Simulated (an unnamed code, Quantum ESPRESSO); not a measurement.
**Na3SeI (invented, antiperovskite type): band edges in two programs**

Aim: do two plane-wave programs agree on the gap, masses and deformation potentials of Na3SeI (invented, antiperovskite type)?

Program: Quantum ESPRESSO 7.5 and the unnamed code. Level of theory: DFT LDA, scalar-relativistic, plane waves, GBRV ultrasoft pseudopotentials, in the first sound run; inputs show where later runs differ. Results are calculated unless marked as measured.

## (1) Set-up

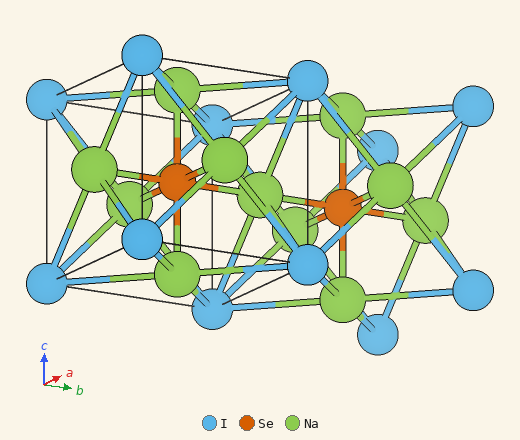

The starting structure, seen from a free direction (iodine blue, selenium orange, sodium green). 1×2×1 cells are drawn. Some periodic images of atoms are drawn too.

## (2) Ground state, Quantum ESPRESSO

The self-consistent density of the unstrained cell, on which its band runs build.

Input file scf.in:

```
&control
   calculation = 'scf'
   prefix = 'x'
   outdir = './tmp'
   pseudo_dir = './pseudo'
   tprnfor = .true.
   tstress = .true.
/
&system
   ibrav = 0
   nat = 5
   ntyp = 3
   ecutwfc = 45.0
   ecutrho = 270.0
   occupations = 'fixed'
   nbnd = 22
/
&electrons
   conv_thr = 1.0d-12
   mixing_beta = 0.7
   electron_maxstep = 100
/
ATOMIC_SPECIES
 I     126.9045  I.upf
 Se     78.9710  Se.upf
 Na     22.9898  Na.upf
CELL_PARAMETERS angstrom
     5.335079231    0.000000000    0.000000000
     0.000000000    5.335079231    0.000000000
     0.000000000    0.000000000    5.335079231
ATOMIC_POSITIONS crystal
 I      0.000000000   0.000000000   0.000000000
 Se     0.500000000   0.500000000   0.500000000
 Na     0.500000000   0.500000000   0.000000000
 Na     0.500000000   0.000000000   0.500000000
 Na     0.000000000   0.500000000   0.500000000
K_POINTS automatic
 4 4 4 0 0 0
```

Run with:

```console
> OMP_NUM_THREADS=1 mpirun -n 4 pw.x -nk 4 -in scf.in > scf.out
```

Output:

```text
Program PWSCF v.7.5

     This program is part of the open-source Quantum ESPRESSO suite
     for quantum simulation of materials; please cite
         "P. Giannozzi et al., J. Phys.:Condens. Matter 21 395502 (2009);
         "P. Giannozzi et al., J. Phys.:Condens. Matter 29 465901 (2017);
         "P. Giannozzi et al., J. Chem. Phys. 152 154105 (2020);
     in publications or presentations arising from this work. More details at

     Message from routine setup:
     using ibrav=0 with symmetry is DISCOURAGED, use correct ibrav instead

     G-vector sticks info
     --------------------
     sticks:   dense  smooth     PW     G-vecs:    dense   smooth      PW
     Sum        2185    1457    421                76813    41851    6619

     Using Slab Decomposition

     bravais-lattice index     =            0
     lattice parameter (alat)  =      10.0818  a.u.
     unit-cell volume          =    1024.7531 (a.u.)^3
     number of atoms/cell      =            5
     number of atomic types    =            3
     number of electrons       =        40.00
     number of Kohn-Sham states=           22
     kinetic-energy cutoff     =      45.0000  Ry
     charge density cutoff     =     270.0000  Ry
     scf convergence threshold =      1.0E-12
     mixing beta               =       0.7000
     number of iterations used =            8  plain     mixing
     Exchange-correlation=  SLA  PZ   NOGX NOGC
                           (   1   1   0   0   0   0   0)

     celldm(1)=  10.081839  celldm(2)=   0.000000  celldm(3)=   0.000000
     celldm(4)=   0.000000  celldm(5)=   0.000000  celldm(6)=   0.000000

     crystal axes: (cart. coord. in units of alat)
               a(1) = (   1.000000   0.000000   0.000000 )
               a(2) = (   0.000000   1.000000   0.000000 )
               a(3) = (   0.000000   0.000000   1.000000 )

     reciprocal axes: (cart. coord. in units 2 pi/alat)
               b(1) = (  1.000000  0.000000  0.000000 )
               b(2) = (  0.000000  1.000000  0.000000 )
               b(3) = (  0.000000  0.000000  1.000000 )

     PseudoPot. # 1 for I  read from file:
     ./pseudo/I.upf
     Pseudo is Ultrasoft + core correction, Zval =  7.0
     Using radial grid of  893 points,  6 beta functions with:
                l(1) =   0
                l(2) =   0
                l(3) =   1
                l(4) =   1
                l(5) =   2
                l(6) =   2
     Q(r) pseudized with  8 coefficients,  rinner =    1.500   1.500   1.500
                                                       1.500   1.500

     PseudoPot. # 2 for Se read from file:
     ./pseudo/Se.upf
     Pseudo is Ultrasoft + core correction, Zval =  6.0
     Using radial grid of  877 points,  6 beta functions with:
                l(1) =   0
                l(2) =   0
                l(3) =   1
                l(4) =   1
                l(5) =   2
                l(6) =   2
     Q(r) pseudized with  8 coefficients,  rinner =    1.300   1.300   1.300
                                                       1.300   1.300

     PseudoPot. # 3 for Na read from file:
     ./pseudo/Na.upf
     Pseudo is Ultrasoft, Zval =  9.0
     Using radial grid of  819 points,  5 beta functions with:
                l(1) =   0
                l(2) =   0
                l(3) =   1
                l(4) =   1
                l(5) =   2
     Q(r) pseudized with  8 coefficients,  rinner =    1.250   1.250   1.250
                                                       1.250   1.250

     atomic species   valence    mass     pseudopotential
     I                 7.00   126.90450     I ( 1.00)
     Se                6.00    78.97100     Se( 1.00)
     Na                9.00    22.98980     Na( 1.00)

     48 Sym. Ops., with inversion, found

   Cartesian axes

     site n.     atom                  positions (alat units)
         1        I      tau(   1) = (   0.0000000   0.0000000   0.0000000  )
         2        Se     tau(   2) = (   0.5000000   0.5000000   0.5000000  )
         3        Na     tau(   3) = (   0.5000000   0.5000000   0.0000000  )
         4        Na     tau(   4) = (   0.5000000   0.0000000   0.5000000  )
         5        Na     tau(   5) = (   0.0000000   0.5000000   0.5000000  )

     number of k points=    10
                       cart. coord. in units 2pi/alat
        k(    1) = (   0.0000000   0.0000000   0.0000000), wk =   0.0312500
        k(    2) = (   0.0000000   0.0000000   0.2500000), wk =   0.1875000
        k(    3) = (   0.0000000   0.0000000  -0.5000000), wk =   0.0937500
        k(    4) = (   0.0000000   0.2500000   0.2500000), wk =   0.3750000
        k(    5) = (   0.0000000   0.2500000  -0.5000000), wk =   0.3750000
        k(    6) = (   0.0000000  -0.5000000  -0.5000000), wk =   0.0937500
        k(    7) = (   0.2500000   0.2500000   0.2500000), wk =   0.2500000
        k(    8) = (   0.2500000   0.2500000  -0.5000000), wk =   0.3750000
        k(    9) = (   0.2500000  -0.5000000  -0.5000000), wk =   0.1875000
        k(   10) = (  -0.5000000  -0.5000000  -0.5000000), wk =   0.0312500

     Dense  grid:    76813 G-vectors     FFT dimensions: (  54,  54,  54)

     Smooth grid:    41851 G-vectors     FFT dimensions: (  45,  45,  45)

     Check: negative core charge=   -0.000002

     Initial potential from superposition of free atoms

     starting charge      39.9833, renormalised to      40.0000
     Starting wfcs are   23 randomized atomic wfcs

     per-process dynamical memory:    56.6 Mb

     Self-consistent Calculation

     iteration #  1     ecut=    45.00 Ry     beta= 0.70
     Davidson diagonalization with overlap
     ethr =  1.00E-02,  avg # of iterations =  3.1

     Threshold (ethr) on eigenvalues was too large:
     Diagonalizing with lowered threshold

     Davidson diagonalization with overlap
     ethr =  6.41E-04,  avg # of iterations =  1.4

     total energy              =    -393.56280751 Ry
     estimated scf accuracy    <       0.24749966 Ry

     iteration #  2     ecut=    45.00 Ry     beta= 0.70
     Davidson diagonalization with overlap
     ethr =  6.19E-04,  avg # of iterations =  4.3

     total energy              =    -393.62868032 Ry
     estimated scf accuracy    <       0.12832151 Ry

     iteration #  3     ecut=    45.00 Ry     beta= 0.70
     Davidson diagonalization with overlap
     ethr =  3.21E-04,  avg # of iterations =  2.0

     total energy              =    -393.65741959 Ry
     estimated scf accuracy    <       0.00204907 Ry

     iteration #  4     ecut=    45.00 Ry     beta= 0.70
     Davidson diagonalization with overlap
     ethr =  5.12E-06,  avg # of iterations =  6.8

     total energy              =    -393.65795956 Ry
     estimated scf accuracy    <       0.00026807 Ry

     iteration #  5     ecut=    45.00 Ry     beta= 0.70
     Davidson diagonalization with overlap
     ethr =  6.70E-07,  avg # of iterations =  2.9

     total energy              =    -393.65799696 Ry
     estimated scf accuracy    <       0.00000756 Ry

     iteration #  6     ecut=    45.00 Ry     beta= 0.70
     Davidson diagonalization with overlap
     ethr =  1.89E-08,  avg # of iterations =  6.0

     total energy              =    -393.65800605 Ry
     estimated scf accuracy    <       0.00000042 Ry

     iteration #  7     ecut=    45.00 Ry     beta= 0.70
     Davidson diagonalization with overlap
     ethr =  1.06E-09,  avg # of iterations =  4.8

     total energy              =    -393.65800624 Ry
     estimated scf accuracy    <       0.00000015 Ry

     iteration #  8     ecut=    45.00 Ry     beta= 0.70
     Davidson diagonalization with overlap
     ethr =  3.85E-10,  avg # of iterations =  3.2

     total energy              =    -393.65800626 Ry
     estimated scf accuracy    <       0.00000002 Ry

     iteration #  9     ecut=    45.00 Ry     beta= 0.70
     Davidson diagonalization with overlap
     ethr =  4.50E-11,  avg # of iterations =  3.5

     total energy              =    -393.65800627 Ry
     estimated scf accuracy    <          8.4E-10 Ry

     iteration # 10     ecut=    45.00 Ry     beta= 0.70
     Davidson diagonalization with overlap
     ethr =  2.09E-12,  avg # of iterations =  6.3

     total energy              =    -393.65800627 Ry
     estimated scf accuracy    <          2.4E-11 Ry

     iteration # 11     ecut=    45.00 Ry     beta= 0.70
     Davidson diagonalization with overlap
     ethr =  1.00E-13,  avg # of iterations =  5.7

     total energy              =    -393.65800627 Ry
     estimated scf accuracy    <          2.2E-12 Ry

     iteration # 12     ecut=    45.00 Ry     beta= 0.70
     Davidson diagonalization with overlap
     ethr =  1.00E-13,  avg # of iterations =  1.0

     End of self-consistent calculation

          k = 0.0000 0.0000 0.0000 (  5185 PWs)   bands (ev):

   -48.5103 -48.5082 -48.5082 -21.0395 -21.0395 -21.0395 -21.0315 -21.0315
   -21.0315 -20.9926 -20.9926 -20.9926  -9.7676  -8.9984   0.1057   0.1057
     0.1057   1.4356   1.4356   1.4356   3.6484   5.6383

          k = 0.0000 0.0000 0.2500 (  5202 PWs)   bands (ev):

   -48.5100 -48.5085 -48.5082 -21.0380 -21.0380 -21.0379 -21.0321 -21.0321
   -21.0316 -20.9962 -20.9935 -20.9935  -9.7373  -8.9883  -0.0986   0.2285
     0.2285   0.8227   1.2809   1.2809   4.6515   6.3609

          k = 0.0000 0.0000-0.5000 (  5230 PWs)   bands (ev):

   -48.5096 -48.5089 -48.5082 -21.0358 -21.0357 -21.0357 -21.0334 -21.0334
   -21.0318 -21.0000 -20.9945 -20.9945  -9.7061  -8.9786  -0.2513   0.3711
     0.4050   0.4050   1.0713   1.0713   6.0310   6.4320

          k = 0.0000 0.2500 0.2500 (  5235 PWs)   bands (ev):

   -48.5098 -48.5086 -48.5084 -21.0403 -21.0366 -21.0352 -21.0340 -21.0324
   -21.0284 -21.0057 -20.9946 -20.9875  -9.7156  -8.9666  -0.2994  -0.0157
     0.3213   0.7742   1.2054   1.3398   5.0456   6.2243

          k = 0.0000 0.2500-0.5000 (  5242 PWs)   bands (ev):

   -48.5094 -48.5089 -48.5084 -21.0408 -21.0350 -21.0345 -21.0337 -21.0334
   -21.0265 -21.0116 -20.9956 -20.9853  -9.6937  -8.9446  -0.4454  -0.3189
     0.4398   1.0096   1.1023   1.1544   5.6339   5.9358

          k = 0.0000-0.5000-0.5000 (  5248 PWs)   bands (ev):

   -48.5089 -48.5089 -48.5089 -21.0435 -21.0337 -21.0337 -21.0333 -21.0333
   -21.0238 -21.0188 -20.9968 -20.9811  -9.6812  -8.9100  -0.6306  -0.6306
     0.4757   1.1343   1.2553   1.2553   5.2371   5.4413

          k = 0.2500 0.2500 0.2500 (  5226 PWs)   bands (ev):

   -48.5096 -48.5086 -48.5086 -21.0413 -21.0384 -21.0384 -21.0297 -21.0297
   -21.0276 -21.0154 -20.9879 -20.9879  -9.6991  -8.9392  -0.1474  -0.1309
    -0.1309   1.0582   1.1012   1.1012   5.6378   6.7712

          k = 0.2500 0.2500-0.5000 (  5184 PWs)   bands (ev):

   -48.5093 -48.5089 -48.5086 -21.0411 -21.0400 -21.0394 -21.0291 -21.0271
   -21.0261 -21.0222 -20.9884 -20.9844  -9.6825  -8.9112  -0.4147  -0.3007
     0.1454   0.7549   1.0566   1.2004   6.0767   6.1678

          k = 0.2500-0.5000-0.5000 (  5224 PWs)   bands (ev):

   -48.5089 -48.5089 -48.5089 -21.0435 -21.0405 -21.0405 -21.0299 -21.0266
   -21.0266 -21.0238 -20.9871 -20.9811  -9.6712  -8.8772  -0.4335  -0.4335
     0.1730   0.7754   0.9417   0.9417   6.1807   6.2810

          k =-0.5000-0.5000-0.5000 (  5232 PWs)   bands (ev):

   -48.5089 -48.5089 -48.5089 -21.0434 -21.0434 -21.0434 -21.0374 -21.0238
   -21.0238 -21.0238 -20.9811 -20.9811  -9.6611  -8.8439  -0.0793  -0.0793
    -0.0793   0.4762   0.4762   0.4762   7.4383   7.4384

     highest occupied, lowest unoccupied level (ev):     1.4356    3.6484

!    total energy              =    -393.65800627 Ry
     estimated scf accuracy    <          1.3E-13 Ry

     The total energy is the sum of the following terms:
     one-electron contribution =    -263.24065689 Ry
     hartree contribution      =     140.34853928 Ry
     xc contribution           =    -118.77209807 Ry
     ewald contribution        =    -151.99379058 Ry

     convergence has been achieved in  12 iterations

     Forces acting on atoms (cartesian axes, Ry/au):

     atom    1 type  1   force =     0.00000000    0.00000000    0.00000000
     atom    2 type  2   force =     0.00000000    0.00000000    0.00000000
     atom    3 type  3   force =     0.00000000    0.00000000    0.00000000
     atom    4 type  3   force =     0.00000000    0.00000000    0.00000000
     atom    5 type  3   force =     0.00000000    0.00000000    0.00000000

     Total force =     0.000000     Total SCF correction =     0.000000

     Computing stress (Cartesian axis) and pressure

          total   stress  (Ry/bohr**3)                   (kbar)     P=       -0.23
  -0.00000156   0.00000000   0.00000000           -0.23        0.00        0.00
   0.00000000  -0.00000156   0.00000000            0.00       -0.23        0.00
   0.00000000   0.00000000  -0.00000156            0.00        0.00       -0.23

     Writing all to output data dir ./tmp/x.save/ :
     XML data file, charge density, pseudopotentials, collected wavefunctions

   JOB DONE.
```

Wall time 12 s (4 MPI ranks of Arm Neoverse V2, shared host); peak memory 0.18 GiB; 50 s of CPU time.

A gap read on the k-mesh alone can miss the band edges.

This step gave:

```yaml
free_energy: -5355.9900 eV
energy_per_atom: -1071.1980 eV
volume_per_atom: 30.37 Å³
pressure: -0.02300 GPa
gap_on_the_ground_state_mesh: 2.213 eV
```

At this level the gap is 2.21 eV on the k-mesh of the self-consistent run, which can miss the band edges.

(Part 1 of 5 ends here.)

[Launcher and loader lines and one remark on files are left out of these logs.]

[Logs are printed without paths, hosts, clocks, repeated set-up lines and the standing remarks that a program may print on its own settings, such as how far it seeks lower states.]

[Hosts, paths, dates, database ids (printed as entryN), source tags and the programs' standing remarks are cut or masked in the printed files.]
